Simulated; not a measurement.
Molecular dynamics, with input and output: BH$_{4}$OF (part 1 of 3)

BH$_{4}$OF, computed with RKS PBE0/def2-SVP.

It belongs to a series of runs on one base structure; here: dynamics from the highest image of the converged band. Figures and captions count atoms from 1; the log counts them from 0 in places.

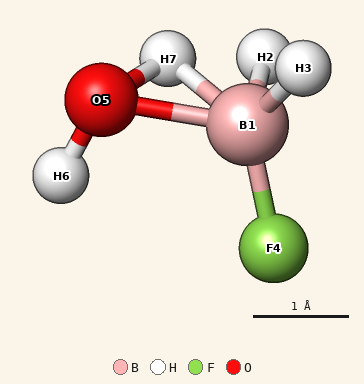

*The structure as given in the input (ball-and-stick view, seen at a tilt; atoms are numbered from 1 in the order of the input).*

Bond lengths as drawn: B–F 1.35 Å, B–H 1.21 to 1.43 Å, B–O 1.56 Å and H–O 0.97 to 1.24 Å.

Input file:
```yaml
crystal:
  periodic: [false, false, false]
  atoms:
    - { symbol: B, position_ang: [0.031115, -0.238974, 0.017362] }
    - { symbol: H, position_ang: [-0.104182, 0.141825, 1.338193] }
    - { symbol: H, position_ang: [1.021218, 0.303076, -0.409507] }
    - { symbol: F, position_ang: [-1.154667, -0.070043, -0.608783] }
    - { symbol: O, position_ang: [0.263327, -1.732371, 0.395971] }
    - { symbol: H, position_ang: [-0.57527, -2.196754, 0.261828] }
    - { symbol: H, position_ang: [0.040258, -0.89426, 1.289138] }
basis:
  gaussian: { orbitals: def2-SVP }
hamiltonian:
  xc: pbe0
md:
  timestep: 0.5
  n_steps: 200
  ensemble: nve
  temperature: 300.0
  initial_velocities: maxwell_boltzmann
  seed: 5849
```

Hardware: 1 thread of Arm Neoverse V1, 24 GiB of memory available, shared host.

Command:
```bash
dft run input.yaml --threads 1 --pin off --max-ram 2048MiB --backend cpu --events-out ev --progress --plain --runs-dir out
```

What the program printed:
```
Engine: dft, aarch64-unknown-linux-gnu
Functional definition: PBE0
  parameter a = 0.25
  parameter kappa = 0.804
  parameter beta = 0.06672455060314922
  exchange = (1 - a)*pbe_x(kappa = kappa, mu = beta*pi^2/3) + a*exact_x
  correlation = pbe_c(beta = beta)
666 factors; integrals over basis functions are off by at most 4.5e-4 eV
mean field evaluation 1: about -5492.6319 eV, gradient 4.2e1 eV
mean field evaluation 2: about -5489.4887 eV, gradient 6.0e1 eV
mean field evaluation 4: about -5495.5753 eV, gradient 2.0e0 eV
mean field evaluation 8: about -5495.5806 eV, gradient 9.5e-3 eV
mean field -5495.58062833 eV, -201.9588630528 hartree, gradient 5.4e-5 eV, S^2 0.000000; 0 other end points of the search recorded, 0 dependent functions left out
the calculation of the forces begins
reference -5495.58064831 eV, -201.9588637871 hartree; 13, 13 occupied and 49, 49 virtual orbitals, 666 factors
md step     0: t =     0.00 fs  T =   300.0 K  F+E_penalty+E_count = -5495.58062833 eV  E_kin = 0.193890 eV  conserved = -5495.38673833 eV  (22 SCF iters)
these checks for a lower state are left out or cut short: starts, cluster_reference, orbital_swaps, neighbouring_geometries, increment
666 factors; integrals over basis functions are off by at most 4.5e-4 eV
mean field evaluation 16: about -5495.5772 eV, gradient 2.5e-2 eV
mean field -5495.57721790 eV, -201.9587377218 hartree, gradient 2.3e-5 eV, S^2 0.000000; 0 other end points of the search recorded, 0 dependent functions left out
the calculation of the forces begins
reference -5495.57723797 eV, -201.9587384592 hartree; 13, 13 occupied and 49, 49 virtual orbitals, 666 factors
md step     1: t =     0.50 fs  T =   294.8 K  F+E_penalty+E_count = -5495.57721790 eV  E_kin = 0.190536 eV  conserved = -5495.38668205 eV  (25 SCF iters)
[... from here on the SCF iterations and repeated set-up lines of each step are left out, up to the last step ...]
md step     2: t =     1.00 fs  T =   279.8 K  F+E_penalty+E_count = -5495.56743025 eV  E_kin = 0.180859 eV  conserved = -5495.38657095 eV  (25 SCF iters)
md step     3: t =     1.50 fs  T =   257.6 K  F+E_penalty+E_count = -5495.55294250 eV  E_kin = 0.166507 eV  conserved = -5495.38643508 eV  (24 SCF iters)
md step     4: t =     2.00 fs  T =   231.4 K  F+E_penalty+E_count = -5495.53584743 eV  E_kin = 0.149544 eV  conserved = -5495.38630382 eV  (25 SCF iters)
md step     5: t =     2.50 fs  T =   204.2 K  F+E_penalty+E_count = -5495.51819604 eV  E_kin = 0.131999 eV  conserved = -5495.38619735 eV  (24 SCF iters)
md step     6: t =     3.00 fs  T =   178.8 K  F+E_penalty+E_count = -5495.50167675 eV  E_kin = 0.115553 eV  conserved = -5495.38612355 eV  (25 SCF iters)
md step     7: t =     3.50 fs  T =   156.9 K  F+E_penalty+E_count = -5495.48747821 eV  E_kin = 0.101397 eV  conserved = -5495.38608141 eV  (23 SCF iters)
md step     8: t =     4.00 fs  T =   139.6 K  F+E_penalty+E_count = -5495.47629155 eV  E_kin = 0.090225 eV  conserved = -5495.38606681 eV  (24 SCF iters)
md step     9: t =     4.50 fs  T =   127.3 K  F+E_penalty+E_count = -5495.46836719 eV  E_kin = 0.082291 eV  conserved = -5495.38607667 eV  (25 SCF iters)
md step    10: t =     5.00 fs  T =   119.8 K  F+E_penalty+E_count = -5495.46356284 eV  E_kin = 0.077453 eV  conserved = -5495.38610945 eV  (25 SCF iters)
md step    11: t =     5.50 fs  T =   116.4 K  F+E_penalty+E_count = -5495.46137363 eV  E_kin = 0.075211 eV  conserved = -5495.38616225 eV  (25 SCF iters)
md step    12: t =     6.00 fs  T =   115.7 K  F+E_penalty+E_count = -5495.46098327 eV  E_kin = 0.074755 eV  conserved = -5495.38622797 eV  (25 SCF iters)
md step    13: t =     6.50 fs  T =   116.2 K  F+E_penalty+E_count = -5495.46138200 eV  E_kin = 0.075088 eV  conserved = -5495.38629371 eV  (25 SCF iters)
md step    14: t =     7.00 fs  T =   116.4 K  F+E_penalty+E_count = -5495.46157122 eV  E_kin = 0.075228 eV  conserved = -5495.38634288 eV  (25 SCF iters)
md step    15: t =     7.50 fs  T =   115.2 K  F+E_penalty+E_count = -5495.46082156 eV  E_kin = 0.074461 eV  conserved = -5495.38636042 eV  (25 SCF iters)
md step    16: t =     8.00 fs  T =   112.3 K  F+E_penalty+E_count = -5495.45890363 eV  E_kin = 0.072564 eV  conserved = -5495.38633973 eV  (25 SCF iters)
md step    17: t =     8.50 fs  T =   108.2 K  F+E_penalty+E_count = -5495.45618793 eV  E_kin = 0.069901 eV  conserved = -5495.38628740 eV  (23 SCF iters)
md step    18: t =     9.00 fs  T =   104.2 K  F+E_penalty+E_count = -5495.45354208 eV  E_kin = 0.067319 eV  conserved = -5495.38622270 eV  (25 SCF iters)
md step    19: t =     9.50 fs  T =   101.9 K  F+E_penalty+E_count = -5495.45203481 eV  E_kin = 0.065865 eV  conserved = -5495.38617021 eV  (25 SCF iters)
md step    20: t =    10.00 fs  T =   102.8 K  F+E_penalty+E_count = -5495.45255831 eV  E_kin = 0.066410 eV  conserved = -5495.38614832 eV  (25 SCF iters)
md step    21: t =    10.50 fs  T =   107.4 K  F+E_penalty+E_count = -5495.45554191 eV  E_kin = 0.069382 eV  conserved = -5495.38615978 eV  (24 SCF iters)
md step    22: t =    11.00 fs  T =   115.6 K  F+E_penalty+E_count = -5495.46089883 eV  E_kin = 0.074708 eV  conserved = -5495.38619074 eV  (24 SCF iters)
md step    23: t =    11.50 fs  T =   126.9 K  F+E_penalty+E_count = -5495.46822486 eV  E_kin = 0.082006 eV  conserved = -5495.38621842 eV  (23 SCF iters)
md step    24: t =    12.00 fs  T =   140.7 K  F+E_penalty+E_count = -5495.47712931 eV  E_kin = 0.090904 eV  conserved = -5495.38622539 eV  (23 SCF iters)
md step    25: t =    12.50 fs  T =   156.7 K  F+E_penalty+E_count = -5495.48750361 eV  E_kin = 0.101296 eV  conserved = -5495.38620713 eV  (23 SCF iters)
md step    26: t =    13.00 fs  T =   175.5 K  F+E_penalty+E_count = -5495.49959860 eV  E_kin = 0.113426 eV  conserved = -5495.38617294 eV  (24 SCF iters)
md step    27: t =    13.50 fs  T =   197.7 K  F+E_penalty+E_count = -5495.51390643 eV  E_kin = 0.127770 eV  conserved = -5495.38613629 eV  (23 SCF iters)
md step    28: t =    14.00 fs  T =   224.1 K  F+E_penalty+E_count = -5495.53096864 eV  E_kin = 0.144863 eV  conserved = -5495.38610567 eV  (23 SCF iters)
md step    29: t =    14.50 fs  T =   255.6 K  F+E_penalty+E_count = -5495.55124752 eV  E_kin = 0.165167 eV  conserved = -5495.38608026 eV  (23 SCF iters)
md step    30: t =    15.00 fs  T =   292.6 K  F+E_penalty+E_count = -5495.57513357 eV  E_kin = 0.189082 eV  conserved = -5495.38605201 eV  (23 SCF iters)
md step    31: t =    15.50 fs  T =   335.8 K  F+E_penalty+E_count = -5495.60306826 eV  E_kin = 0.217058 eV  conserved = -5495.38600986 eV  (23 SCF iters)
md step    32: t =    16.00 fs  T =   386.4 K  F+E_penalty+E_count = -5495.63570926 eV  E_kin = 0.249762 eV  conserved = -5495.38594681 eV  (23 SCF iters)
md step    33: t =    16.50 fs  T =   445.9 K  F+E_penalty+E_count = -5495.67404291 eV  E_kin = 0.288178 eV  conserved = -5495.38586466 eV  (23 SCF iters)
md step    34: t =    17.00 fs  T =   516.1 K  F+E_penalty+E_count = -5495.71936292 eV  E_kin = 0.333584 eV  conserved = -5495.38577885 eV  (24 SCF iters)
md step    35: t =    17.50 fs  T =   599.3 K  F+E_penalty+E_count = -5495.77304153 eV  E_kin = 0.387319 eV  conserved = -5495.38572211 eV  (24 SCF iters)
md step    36: t =    18.00 fs  T =   696.7 K  F+E_penalty+E_count = -5495.83604194 eV  E_kin = 0.450298 eV  conserved = -5495.38574435 eV  (23 SCF iters)
md step    37: t =    18.50 fs  T =   808.1 K  F+E_penalty+E_count = -5495.90818946 eV  E_kin = 0.522288 eV  conserved = -5495.38590126 eV  (23 SCF iters)
md step    38: t =    19.00 fs  T =   930.2 K  F+E_penalty+E_count = -5495.98738699 eV  E_kin = 0.601160 eV  conserved = -5495.38622667 eV  (23 SCF iters)
md step    39: t =    19.50 fs  T =  1056.1 K  F+E_penalty+E_count = -5496.06923308 eV  E_kin = 0.682554 eV  conserved = -5495.38667861 eV  (23 SCF iters)
md step    40: t =    20.00 fs  T =  1177.1 K  F+E_penalty+E_count = -5496.14782205 eV  E_kin = 0.760738 eV  conserved = -5495.38708412 eV  (23 SCF iters)
md step    41: t =    20.50 fs  T =  1286.2 K  F+E_penalty+E_count = -5496.21844744 eV  E_kin = 0.831292 eV  conserved = -5495.38715521 eV  (23 SCF iters)
md step    42: t =    21.00 fs  T =  1384.9 K  F+E_penalty+E_count = -5496.28172334 eV  E_kin = 0.895029 eV  conserved = -5495.38669407 eV  (22 SCF iters)
md step    43: t =    21.50 fs  T =  1485.3 K  F+E_penalty+E_count = -5496.34590828 eV  E_kin = 0.959962 eV  conserved = -5495.38594649 eV  (22 SCF iters)
md step    44: t =    22.00 fs  T =  1604.6 K  F+E_penalty+E_count = -5496.42267695 eV  E_kin = 1.037063 eV  conserved = -5495.38561359 eV  (23 SCF iters)
md step    45: t =    22.50 fs  T =  1749.6 K  F+E_penalty+E_count = -5496.51690031 eV  E_kin = 1.130747 eV  conserved = -5495.38615349 eV  (23 SCF iters)
md step    46: t =    23.00 fs  T =  1908.1 K  F+E_penalty+E_count = -5496.62036116 eV  E_kin = 1.233179 eV  conserved = -5495.38718186 eV  (22 SCF iters)
md step    47: t =    23.50 fs  T =  2057.0 K  F+E_penalty+E_count = -5496.71735399 eV  E_kin = 1.329425 eV  conserved = -5495.38792898 eV  (22 SCF iters)
md step    48: t =    24.00 fs  T =  2178.5 K  F+E_penalty+E_count = -5496.79598190 eV  E_kin = 1.407951 eV  conserved = -5495.38803086 eV  (22 SCF iters)
md step    49: t =    24.50 fs  T =  2268.9 K  F+E_penalty+E_count = -5496.85403283 eV  E_kin = 1.466386 eV  conserved = -5495.38764676 eV  (22 SCF iters)
md step    50: t =    25.00 fs  T =  2336.3 K  F+E_penalty+E_count = -5496.89706783 eV  E_kin = 1.509946 eV  conserved = -5495.38712137 eV  (23 SCF iters)
md step    51: t =    25.50 fs  T =  2392.9 K  F+E_penalty+E_count = -5496.93325055 eV  E_kin = 1.546520 eV  conserved = -5495.38673077 eV  (23 SCF iters)
md step    52: t =    26.00 fs  T =  2448.2 K  F+E_penalty+E_count = -5496.96888218 eV  E_kin = 1.582257 eV  conserved = -5495.38662481 eV  (23 SCF iters)
md step    53: t =    26.50 fs  T =  2505.0 K  F+E_penalty+E_count = -5497.00585090 eV  E_kin = 1.619007 eV  conserved = -5495.38684389 eV  (23 SCF iters)
md step    54: t =    27.00 fs  T =  2558.6 K  F+E_penalty+E_count = -5497.04094288 eV  E_kin = 1.653628 eV  conserved = -5495.38731474 eV  (23 SCF iters)
md step    55: t =    27.50 fs  T =  2598.4 K  F+E_penalty+E_count = -5497.06713466 eV  E_kin = 1.679326 eV  conserved = -5495.38780831 eV  (23 SCF iters)
md step    56: t =    28.00 fs  T =  2614.0 K  F+E_penalty+E_count = -5497.07735807 eV  E_kin = 1.689413 eV  conserved = -5495.38794474 eV  (22 SCF iters)
md step    57: t =    28.50 fs  T =  2603.9 K  F+E_penalty+E_count = -5497.07029948 eV  E_kin = 1.682887 eV  conserved = -5495.38741242 eV  (23 SCF iters)
md step    58: t =    29.00 fs  T =  2581.2 K  F+E_penalty+E_count = -5497.05461643 eV  E_kin = 1.668202 eV  conserved = -5495.38641410 eV  (22 SCF iters)
md step    59: t =    29.50 fs  T =  2567.8 K  F+E_penalty+E_count = -5497.04533095 eV  E_kin = 1.659553 eV  conserved = -5495.38577779 eV  (23 SCF iters)
md step    60: t =    30.00 fs  T =  2577.2 K  F+E_penalty+E_count = -5497.05174829 eV  E_kin = 1.665614 eV  conserved = -5495.38613412 eV  (23 SCF iters)
md step    61: t =    30.50 fs  T =  2601.8 K  F+E_penalty+E_count = -5497.06864974 eV  E_kin = 1.681552 eV  conserved = -5495.38709803 eV  (23 SCF iters)
md step    62: t =    31.00 fs  T =  2621.0 K  F+E_penalty+E_count = -5497.08169465 eV  E_kin = 1.693922 eV  conserved = -5495.38777313 eV  (23 SCF iters)
md step    63: t =    31.50 fs  T =  2618.9 K  F+E_penalty+E_count = -5497.08033617 eV  E_kin = 1.692599 eV  conserved = -5495.38773760 eV  (23 SCF iters)
md step    64: t =    32.00 fs  T =  2595.3 K  F+E_penalty+E_count = -5497.06453496 eV  E_kin = 1.677344 eV  conserved = -5495.38719088 eV  (23 SCF iters)
md step    65: t =    32.50 fs  T =  2562.0 K  F+E_penalty+E_count = -5497.04234834 eV  E_kin = 1.655824 eV  conserved = -5495.38652392 eV  (23 SCF iters)
md step    66: t =    33.00 fs  T =  2534.5 K  F+E_penalty+E_count = -5497.02406442 eV  E_kin = 1.638038 eV  conserved = -5495.38602644 eV  (23 SCF iters)
md step    67: t =    33.50 fs  T =  2524.5 K  F+E_penalty+E_count = -5497.01744963 eV  E_kin = 1.631597 eV  conserved = -5495.38585293 eV  (22 SCF iters)
md step    68: t =    34.00 fs  T =  2536.0 K  F+E_penalty+E_count = -5497.02509992 eV  E_kin = 1.639041 eV  conserved = -5495.38605900 eV  (23 SCF iters)
md step    69: t =    34.50 fs  T =  2563.8 K  F+E_penalty+E_count = -5497.04357782 eV  E_kin = 1.656990 eV  conserved = -5495.38658765 eV  (23 SCF iters)
md step    70: t =    35.00 fs  T =  2595.1 K  F+E_penalty+E_count = -5497.06446027 eV  E_kin = 1.677232 eV  conserved = -5495.38722872 eV  (24 SCF iters)
md step    71: t =    35.50 fs  T =  2615.3 K  F+E_penalty+E_count = -5497.07785336 eV  E_kin = 1.690246 eV  conserved = -5495.38760719 eV  (23 SCF iters)
md step    72: t =    36.00 fs  T =  2616.2 K  F+E_penalty+E_count = -5497.07821266 eV  E_kin = 1.690850 eV  conserved = -5495.38736244 eV  (23 SCF iters)
md step    73: t =    36.50 fs  T =  2603.9 K  F+E_penalty+E_count = -5497.06946010 eV  E_kin = 1.682900 eV  conserved = -5495.38656020 eV  (23 SCF iters)
md step    74: t =    37.00 fs  T =  2595.6 K  F+E_penalty+E_count = -5497.06346020 eV  E_kin = 1.677555 eV  conserved = -5495.38590480 eV  (24 SCF iters)
md step    75: t =    37.50 fs  T =  2604.8 K  F+E_penalty+E_count = -5497.06960764 eV  E_kin = 1.683507 eV  conserved = -5495.38610062 eV  (24 SCF iters)
md step    76: t =    38.00 fs  T =  2627.2 K  F+E_penalty+E_count = -5497.08494095 eV  E_kin = 1.697989 eV  conserved = -5495.38695176 eV  (24 SCF iters)
md step    77: t =    38.50 fs  T =  2644.7 K  F+E_penalty+E_count = -5497.09688392 eV  E_kin = 1.709267 eV  conserved = -5495.38761730 eV  (22 SCF iters)
md step    78: t =    39.00 fs  T =  2642.2 K  F+E_penalty+E_count = -5497.09523144 eV  E_kin = 1.707636 eV  conserved = -5495.38759567 eV  (23 SCF iters)
md step    79: t =    39.50 fs  T =  2619.3 K  F+E_penalty+E_count = -5497.07987373 eV  E_kin = 1.692848 eV  conserved = -5495.38702540 eV  (23 SCF iters)
md step    80: t =    40.00 fs  T =  2588.5 K  F+E_penalty+E_count = -5497.05926270 eV  E_kin = 1.672949 eV  conserved = -5495.38631381 eV  (23 SCF iters)
md step    81: t =    40.50 fs  T =  2566.3 K  F+E_penalty+E_count = -5497.04438334 eV  E_kin = 1.658588 eV  conserved = -5495.38579527 eV  (23 SCF iters)
md step    82: t =    41.00 fs  T =  2565.0 K  F+E_penalty+E_count = -5497.04340235 eV  E_kin = 1.657761 eV  conserved = -5495.38564100 eV  (23 SCF iters)
md step    83: t =    41.50 fs  T =  2588.4 K  F+E_penalty+E_count = -5497.05874487 eV  E_kin = 1.672856 eV  conserved = -5495.38588919 eV  (25 SCF iters)
md step    84: t =    42.00 fs  T =  2630.3 K  F+E_penalty+E_count = -5497.08639847 eV  E_kin = 1.699932 eV  conserved = -5495.38646632 eV  (25 SCF iters)
md step    85: t =    42.50 fs  T =  2676.8 K  F+E_penalty+E_count = -5497.11717384 eV  E_kin = 1.730005 eV  conserved = -5495.38716916 eV  (23 SCF iters)
md step    86: t =    43.00 fs  T =  2711.6 K  F+E_penalty+E_count = -5497.14014766 eV  E_kin = 1.752506 eV  conserved = -5495.38764160 eV  (23 SCF iters)
md step    87: t =    43.50 fs  T =  2724.4 K  F+E_penalty+E_count = -5497.14829132 eV  E_kin = 1.760793 eV  conserved = -5495.38749826 eV  (23 SCF iters)
md step    88: t =    44.00 fs  T =  2719.1 K  F+E_penalty+E_count = -5497.14405474 eV  E_kin = 1.757356 eV  conserved = -5495.38669909 eV  (23 SCF iters)
md step    89: t =    44.50 fs  T =  2713.2 K  F+E_penalty+E_count = -5497.13939484 eV  E_kin = 1.753534 eV  conserved = -5495.38586039 eV  (24 SCF iters)
md step    90: t =    45.00 fs  T =  2724.2 K  F+E_penalty+E_count = -5497.14646455 eV  E_kin = 1.760658 eV  conserved = -5495.38580642 eV  (23 SCF iters)
md step    91: t =    45.50 fs  T =  2753.1 K  F+E_penalty+E_count = -5497.16593283 eV  E_kin = 1.779346 eV  conserved = -5495.38658676 eV  (23 SCF iters)
md step    92: t =    46.00 fs  T =  2783.3 K  F+E_penalty+E_count = -5497.18628764 eV  E_kin = 1.798864 eV  conserved = -5495.38742317 eV  (24 SCF iters)
md step    93: t =    46.50 fs  T =  2796.2 K  F+E_penalty+E_count = -5497.19483419 eV  E_kin = 1.807165 eV  conserved = -5495.38766932 eV  (23 SCF iters)
md step    94: t =    47.00 fs  T =  2785.2 K  F+E_penalty+E_count = -5497.18739852 eV  E_kin = 1.800077 eV  conserved = -5495.38732185 eV  (22 SCF iters)
md step    95: t =    47.50 fs  T =  2757.6 K  F+E_penalty+E_count = -5497.16896578 eV  E_kin = 1.782227 eV  conserved = -5495.38673846 eV  (22 SCF iters)
md step    96: t =    48.00 fs  T =  2726.7 K  F+E_penalty+E_count = -5497.14854918 eV  E_kin = 1.762292 eV  conserved = -5495.38625690 eV  (22 SCF iters)
md step    97: t =    48.50 fs  T =  2704.3 K  F+E_penalty+E_count = -5497.13386355 eV  E_kin = 1.747801 eV  conserved = -5495.38606284 eV  (23 SCF iters)
md step    98: t =    49.00 fs  T =  2695.3 K  F+E_penalty+E_count = -5497.12816474 eV  E_kin = 1.741953 eV  conserved = -5495.38621183 eV  (23 SCF iters)
md step    99: t =    49.50 fs  T =  2696.2 K  F+E_penalty+E_count = -5497.12922149 eV  E_kin = 1.742560 eV  conserved = -5495.38666116 eV  (24 SCF iters)
md step   100: t =    50.00 fs  T =  2696.6 K  F+E_penalty+E_count = -5497.13004741 eV  E_kin = 1.742794 eV  conserved = -5495.38725349 eV  (23 SCF iters)
md step   101: t =    50.50 fs  T =  2682.8 K  F+E_penalty+E_count = -5497.12158629 eV  E_kin = 1.733903 eV  conserved = -5495.38768340 eV  (23 SCF iters)
md step   102: t =    51.00 fs  T =  2645.9 K  F+E_penalty+E_count = -5497.09761742 eV  E_kin = 1.710048 eV  conserved = -5495.38756902 eV  (23 SCF iters)
md step   103: t =    51.50 fs  T =  2589.6 K  F+E_penalty+E_count = -5497.06042173 eV  E_kin = 1.673654 eV  conserved = -5495.38676739 eV  (24 SCF iters)
md step   104: t =    52.00 fs  T =  2532.3 K  F+E_penalty+E_count = -5497.02236215 eV  E_kin = 1.636600 eV  conserved = -5495.38576247 eV  (24 SCF iters)
md step   105: t =    52.50 fs  T =  2495.6 K  F+E_penalty+E_count = -5496.99835148 eV  E_kin = 1.612924 eV  conserved = -5495.38542757 eV  (24 SCF iters)
md step   106: t =    53.00 fs  T =  2486.9 K  F+E_penalty+E_count = -5496.99334999 eV  E_kin = 1.607302 eV  conserved = -5495.38604751 eV  (24 SCF iters)
md step   107: t =    53.50 fs  T =  2493.3 K  F+E_penalty+E_count = -5496.99837696 eV  E_kin = 1.611419 eV  conserved = -5495.38695780 eV  (23 SCF iters)
```

Cost: the PBE0/def2-SVP dynamics run behind this (7 atoms in its input) took 4.2 min of wall time on one thread of Arm Neoverse V1. The machine was shared with other jobs. The program was a development build.
